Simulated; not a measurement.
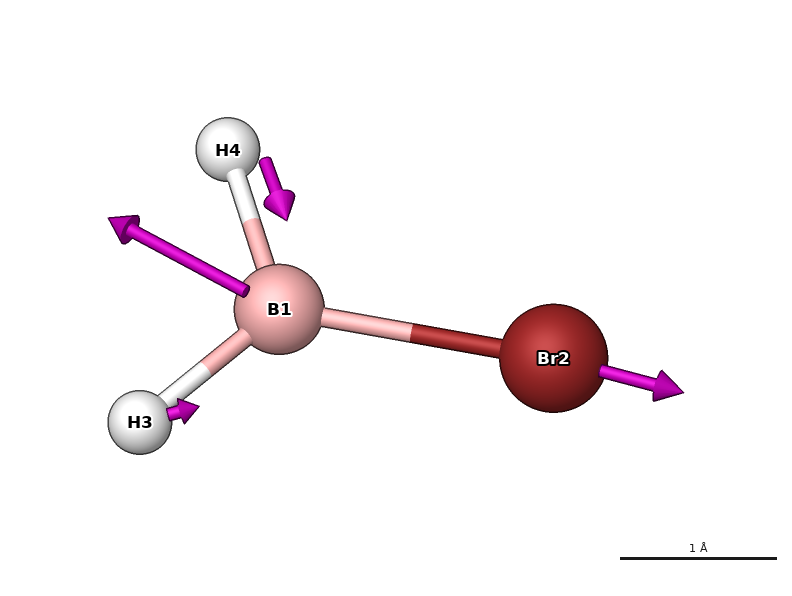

Arrows show the forces on the atoms, 0.3 Å of arrow for 1 eV/Å; forces under a tenth of the largest aren't drawn. Level of theory: RHF-CCSD(T) (frozen core)/def2-TZVPP.

### On which atom is the force largest, and how large is it?

On B1: 3.70 eV/Å.

### Which bond do the forces act along most?

B1–Br2, now 1.809 Å: the forces push its atoms apart, so a first step downhill lengthens it.

List the force components in the frame of the picture (x right, y up, z towards the viewer), in eV/Å.

```json
{"atom": "B1", "Fx": "−2.98", "Fy": "1.59", "Fz": "−1.50"}
{"atom": "Br2", "Fx": "1.82", "Fy": "−0.48", "Fz": "0.41"}
{"atom": "H3", "Fx": "0.69", "Fy": "0.19", "Fz": "0.08"}
{"atom": "H4", "Fx": "0.47", "Fy": "−1.30", "Fz": "1.01"}
```

Time and hardware: the CCSD(T)/def2-TZVPP run behind this (4 atoms in its input) needed 18 s (wall time) on 4 threads (processor not recorded). The program was a development build.
